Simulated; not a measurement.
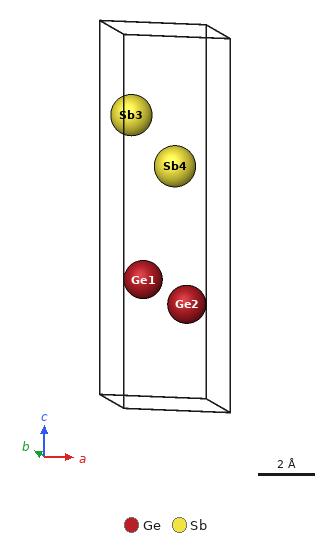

Fig. 1: The structure (spheres-only view of the cell of the calculation, with the vacuum cut short, seen slightly off an axis; atoms are numbered from 1 in the order of the input). An atom can appear more than once, as a periodic image.

# Run report: GeSb, single-point calculation

The run: single-point calculation of GeSb (slab, 4 atoms in the cell). Method and program: DFT PBE+D3(BJ), scalar-relativistic, plane waves, PAW, PAW set soft_1, no spin polarisation.

Figures and captions count atoms from 1; the log counts them from 0 in places.

### The input
```yaml
crystal:
  lattice:
    - [4.0457715083, 0.0, 0.0]
    - [-2.0228857541, 3.5037409041, 0.0]
    - [0.0, 0.0, 19.8342000682]
  atoms:
    - { symbol: Ge, position: [0.3333333333, 0.6666666667, 0.2613798893] }
    - { symbol: Ge, position: [0.6666666667, 0.3333333333, 0.2268808414] }
    - { symbol: Sb, position: [0.2222222222, 1.6666666667, 0.5638846049] }
    - { symbol: Sb, position: [0.5555555556, 1.3333333333, 0.480698036] }
basis:
  ecutwfc: 420
kpoints:
  mp_grid: { grid: [9, 9, 1] }
hamiltonian:
  xc: pbe
  pseudopotentials: { kind: paw, paw: { folder: soft_1 } }
  dispersion: d3bj
scf:
  occupations: { method: gaussian, width: 0.1 }
output:
  forces: true
  eigenvalues: true
efield:
  axis: 3
  dipole_correction: true
  ramp_width: 0.04
```

Run on 1 thread of Arm Neoverse V2, 24 GiB of memory available, shared host.

Launched with:
```bash
dft run input.yaml --threads 1 --pin off --max-ram 3072MiB --backend cpu --events-out ev --progress --plain --runs-dir out
```

### Log
```
Engine: dft, aarch64-unknown-linux-gnu
Pseudopotentials: kind: paw
Pseudopotential: Ge, paw, valence charge 14, recommended cutoff 420 eV (normal), [file]
Pseudopotential: Sb, paw, valence charge 15, recommended cutoff 420 eV (normal), [file]
Functional definition: PBE
  parameter kappa = 0.804
  parameter beta = 0.06672455060314922
  exchange = pbe_x(kappa = kappa, mu = beta*pi^2/3)
  correlation = pbe_c(beta = beta)
Crystal: 4 atoms, lattice volume = 281.156 Å³
Basis set: ecut = 420 eV, 5539 PW (Γ), exchange–correlation on 60×60×270 points (8 copies of the dense FFT grid, shifted against one another)
Bands: 35, of which v1, the nominal top of the filled ones, is band 29 counted from 1 (28 counted from 0)
Symmetry: 1 space group operations
Space group: P1 (ITA 1), of the structure as read, at distance tolerance 6.6e-5 Å
k-points: 41 of 81 (time reversal used)
Non-local potential: Ge, projectors of the file, l = 0: 2, l = 1: 2, l = 2: 3, l = 3: 1
Non-local potential: Sb, projectors of the file, l = 0: 2, l = 1: 2, l = 2: 2, l = 3: 1
PAW form: soft (Blöchl's): semilocal exchange-correlation on the pseudo side does not see the compensation charge
PAW one-centre angular grid: Ge, 590 points (default); XC on 64 Gauss nodes
PAW one-centre angular grid: Sb, 590 points (default); XC on 64 Gauss nodes
Initial wavefunctions: pseudopotential atomic-orbital guess
Functional: x = pbe(κ = 0.804, μ = 0.2195149727645171), c = pbe(β = 0.06672455060314922)
iter 1 solved again at ethr=1.38e-3 eV; its pass at ethr=3.10e-3 eV (dr2=8.00e-1 eV) is discarded
SCF iter   1: F=—  HF=-21559.102935 eV  |F-HF|=—  |Δ(HF+E_count)|=         —  Δρ=1.55e-2  dr2=8.04e-1  ethr=1.38e-3  p=0.000 e·Å  D=2.03e-7 V/Å  ΔV_dip=-0.00 eV  dr2_dipole=2.60e-2  V_vac-E_F(+/−)=5.44/5.44 eV  ⟨swp⟩=1.0  Hψ=8154  notcnv=0
efield: sawtooth ramp at fractional position 0.8754 (placed from the atoms, in the widest stretch of the axis that holds none; the zero of the levels goes with the place), width 0.0400; the density the first Hamiltonian is built on has a dipole p = 0.000 e·Å; the dipole correction subtracts the counter field D = 2.03e-7 V/Å, which shifts the + side's vacuum level by -0.00 eV against the − side's; the planar-averaged density in the ramp window peaks in size at 8.6e-7 e/Å³
preconditioner: auto → LDOS  [insulator: Δε(μ)=0.165 eV  Ē_g=7.702 eV  σ=0.100 eV  W_gap=0.75  n_scr=54 (ndim 8)  ℏωp=9.4 eV  f_vac=0.485  D(μ)=0.42/eV (n_scr^D=2)  ε∞_Penn≈2.5  β→1.0]
SCF iter   2: F=—  HF=-21558.970729 eV  |F-HF|=—  |Δ(HF+E_count)|=   1.32e-1  Δρ=3.39e-3  dr2=8.09e-2  ethr=1.38e-3  p=0.017 e·Å  D=1.09e-2 V/Å  ΔV_dip=-0.22 eV  dr2_dipole=7.37e-3  V_vac-E_F(+/−)=4.06/4.27 eV  ⟨swp⟩=4.1  Hψ=3016  notcnv=0  defer=20
SCF iter   3: F=—  HF=-21559.025196 eV  |F-HF|=—  |Δ(HF+E_count)|=   5.45e-2  Δρ=4.25e-3  dr2=6.14e-1  ethr=1.40e-4  p=-0.057 e·Å  D=-3.64e-2 V/Å  ΔV_dip=0.72 eV  dr2_dipole=1.58e-1  V_vac-E_F(+/−)=5.22/4.50 eV  ⟨swp⟩=3.0  Hψ=3107  notcnv=0  defer=50  recentre
SCF iter   4: F=—  HF=-21558.949930 eV  |F-HF|=—  |Δ(HF+E_count)|=   7.53e-2  Δρ=1.14e-3  dr2=1.02e-2  ethr=1.40e-4  p=0.007 e·Å  D=4.29e-3 V/Å  ΔV_dip=-0.09 eV  dr2_dipole=2.16e-3  V_vac-E_F(+/−)=4.37/4.45 eV  ⟨swp⟩=3.0  Hψ=2899  notcnv=0  defer=50
SCF iter   5: F=—  HF=-21558.948733 eV  |F-HF|=—  |Δ(HF+E_count)|=   1.20e-3  Δρ=2.53e-4  dr2=4.19e-4  ethr=1.75e-5  p=-0.001 e·Å  D=-8.44e-4 V/Å  ΔV_dip=0.02 eV  dr2_dipole=1.32e-5  V_vac-E_F(+/−)=4.50/4.48 eV  ⟨swp⟩=1.7  Hψ=1804  notcnv=0  defer=49
SCF iter   6: F=—  HF=-21558.948676 eV  |F-HF|=—  |Δ(HF+E_count)|=   5.71e-5  Δρ=6.08e-5  dr2=1.31e-5  ethr=7.22e-7  p=-0.003 e·Å  D=-1.87e-3 V/Å  ΔV_dip=0.04 eV  dr2_dipole=5.43e-6  V_vac-E_F(+/−)=4.52/4.48 eV  ⟨swp⟩=2.1  Hψ=2449  notcnv=0  defer=49
SCF iter   7: F=—  HF=-21558.948700 eV  |F-HF|=—  |Δ(HF+E_count)|=   2.42e-5  Δρ=1.74e-5  dr2=4.22e-6  ethr=2.25e-8  p=-0.003 e·Å  D=-1.64e-3 V/Å  ΔV_dip=0.03 eV  dr2_dipole=1.62e-6  V_vac-E_F(+/−)=4.52/4.48 eV  ⟨swp⟩=2.0  Hψ=1769  notcnv=0  defer=49
SCF iter   8: F=—  HF=-21558.948700 eV  |F-HF|=—  |Δ(HF+E_count)|=   1.21e-7  Δρ=3.77e-6  dr2=1.90e-7  ethr=7.27e-9  p=-0.002 e·Å  D=-1.53e-3 V/Å  ΔV_dip=0.03 eV  dr2_dipole=8.14e-8  V_vac-E_F(+/−)=4.51/4.48 eV  ⟨swp⟩=2.0  Hψ=1507  notcnv=0  defer=49
SCF iter   9: F=-21558.948700 eV  HF=-21558.948700 eV  |F-HF|=2.33e-10  |Δ(HF+E_count)|=   1.40e-9  Δρ=9.20e-7  dr2=3.56e-9  ethr=1.72e-10  p=-0.002 e·Å  D=-1.49e-3 V/Å  ΔV_dip=0.03 eV  dr2_dipole=4.76e-14  V_vac-E_F(+/−)=4.51/4.48 eV  ⟨swp⟩=12.1  Hψ=6430  notcnv=0
SCF 1 converged in 9 iterations: F = -21558.948700 eV  dr2 = 3.56e-9
  greatest PAW one-centre occupation: 0.998 electrons in one spin orbital (limit 2), on the Ge atom at site 1 (counted from 0), in its partial waves of l = 2
```

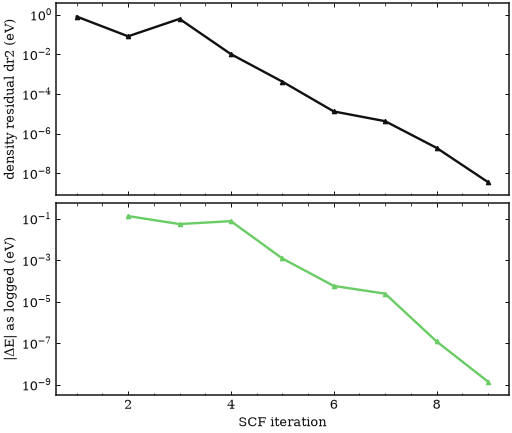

Fig. 2: Convergence of the self-consistent field: density residual dr2 and size of the energy change against the SCF iteration. The residual comes down, with one marked jump up, by a factor of about 8, at step 3.

```
SCF converged after 9 iterations
Free energy (F): -21558.948700 eV
Harris-Foulkes:  -21558.948700 eV  (|F-HF|=2.33e-10)
Internal energy: -21558.945762 eV  (E = F + TS)
E sigma→0 (E₀):  -21558.947231 eV
Entropy (-TS):   -0.002938 eV (-0.734 meV/atom)
Fermi energy:    0.640995 eV
Dipole field:    D = -0.001489 V/Å  (p = -0.002314 e·Å, saw-weighted, corrected)
Work function:   Φ+ = 4.5126 eV   Φ− = 4.4831 eV
Levels:          The Fermi level and band energies are counted from a zero that moves with the ramp; work functions are not
--- Per-component energies (eV) ---
  E_band       = -1111.526940
  E_kinetic    = 507.349012
  E_local      = -27398.790242  (includes V_loc(G=0)·N_el)
  E_nonlocal   = 1211.413293
  E_hartree    = 13083.197566
  E_xc         = -338.690301
  E_vxc        = -308.166405  (∫ρ·V_xc dr)
  E_paw        = -13109.746676  (= ΣΔE_a)
  E_vpaw       = -1289.713333  (= ΣTr[D̂ρ^β])
  E_aug_tail   = 0.000301  (compensation charges beyond the density's cutoff)
  E_efield     = 0.000002  (sawtooth field / dipole correction)
  E_vefield    = -0.012632  (∫n·V_field dr)
  E_ewald      = 4487.251843
  E_disp       = -0.930561  (pairwise vdW)
  E_smearing   = -0.002938  (= −TS)
  E_closure    = -0.000000  (closes the sum)
  Σ components = -21558.948700   (vs F -21558.948700, Δ=0.00e0)
--- Forces (eV/Å), atoms counted from 1 ---
  atom   1  Ge    -0.00180753     0.00113606     0.06632776
  atom   2  Ge     0.00450123    -0.00093769     0.05033847
  atom   3  Sb    -0.00277245    -0.00047836     0.06777702
  atom   4  Sb     0.00007876     0.00027991    -0.18443321
  max |Σ_I F_I| component: 1.00e-5 eV/Å
--- Band table (eV; the first three rows and the last of 41) ---
  k-point 0: bands = ["-28.2166", "-28.2164", "-28.1370", "-28.1368", "-28.0954", "-28.0219", "-28.0217", "-27.9848", "-27.9363", "-27.9362", "-23.8563", "-23.8560", "-23.8091", "-23.8088", "-23.8078", "-23.7395", "-23.6293", "-23.6289", "-23.5941", "-23.5939", "-11.1044", "-10.5857", "-6.0448", "-2.8936", "-0.3815", "0.1846", "0.1850", "0.4979", "0.4981", "1.1438", "2.1664", "3.2674", "3.2937", "3.2960", "4.5081"]
  k-point 1: bands = ["-28.2155", "-28.2097", "-28.1361", "-28.1326", "-28.0932", "-28.0248", "-28.0222", "-27.9865", "-27.9443", "-27.9366", "-23.8626", "-23.8608", "-23.8208", "-23.8025", "-23.7919", "-23.7321", "-23.6423", "-23.6420", "-23.5859", "-23.5814", "-10.9661", "-10.4517", "-6.0246", "-3.0244", "-1.0421", "-0.6455", "-0.2651", "-0.0787", "0.1929", "2.3049", "2.5647", "3.1040", "3.5703", "3.6264", "4.4250"]
  k-point 2: bands = ["-28.2129", "-28.1906", "-28.1344", "-28.1207", "-28.0861", "-28.0332", "-28.0242", "-27.9914", "-27.9661", "-27.9376", "-23.8721", "-23.8685", "-23.8329", "-23.7903", "-23.7771", "-23.7127", "-23.6633", "-23.6617", "-23.5772", "-23.5625", "-10.5597", "-10.0558", "-6.0772", "-3.9374", "-2.0868", "-1.5139", "-0.6004", "-0.3774", "-0.1962", "1.8606", "2.5206", "3.1324", "3.9429", "4.0881", "5.0888"]
  k-point 40: bands = ["-28.2085", "-28.1491", "-28.1216", "-28.0967", "-28.0657", "-28.0595", "-28.0318", "-28.0214", "-27.9954", "-27.9403", "-23.8835", "-23.8703", "-23.8529", "-23.7794", "-23.7555", "-23.6949", "-23.6839", "-23.6692", "-23.5909", "-23.5307", "-9.4569", "-8.9615", "-6.9485", "-6.0748", "-2.7531", "-1.8218", "-1.6717", "-0.8206", "-0.5554", "1.7604", "2.2825", "3.2092", "3.2730", "3.7799", "5.6562"]
```

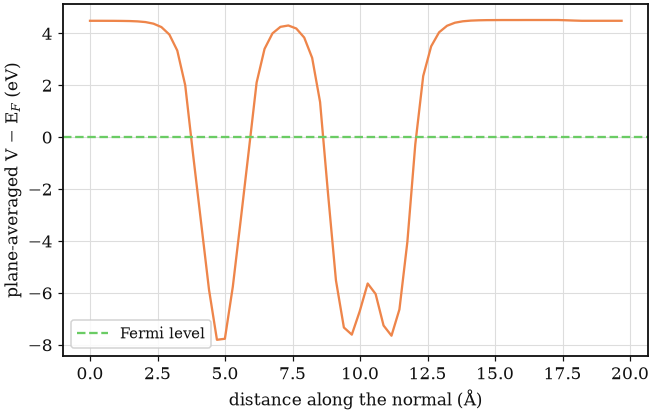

Fig. 3: Plane average of the electrostatic potential energy of an electron across the cell, from the Fermi level. The vacuum level lies 4.51 eV above the Fermi level on the upper side and 4.48 eV on the lower.

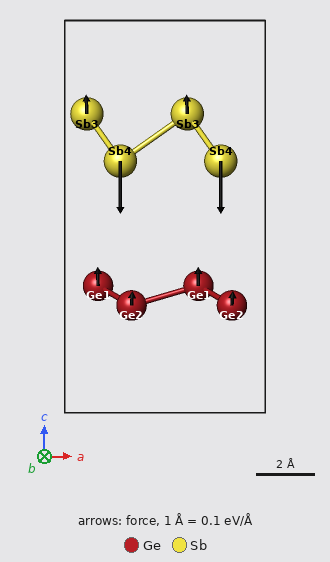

Fig. 4: Forces on the atoms as black arrows (ball-and-stick view of the 2 × 1 repeat of the cell, with the vacuum cut short, along the b axis; atoms are numbered from 1 in the order of the input). The largest act on Sb4 (0.18 eV/Å); Sb3 (0.07 eV/Å); Ge1 (0.07 eV/Å). The geometry is not a stationary point of this energy.

### Results in brief

| quantity | value |
| --- | --- |
| outcome | converged |
| electrons treated | 58 |
| free energy | −21558.9487 eV |
| work function, top face | 4.51 eV |
| work function, bottom face | 4.48 eV |
| Fermi energy | 0.641 eV |
| gap on the k-point mesh | 0.02 eV |
| work function (upper face) | 4.51 eV |
| largest force (length of the vector) | 0.184 eV/Å |
| wall time | 31 s |
| peak memory | 0.59 GiB |
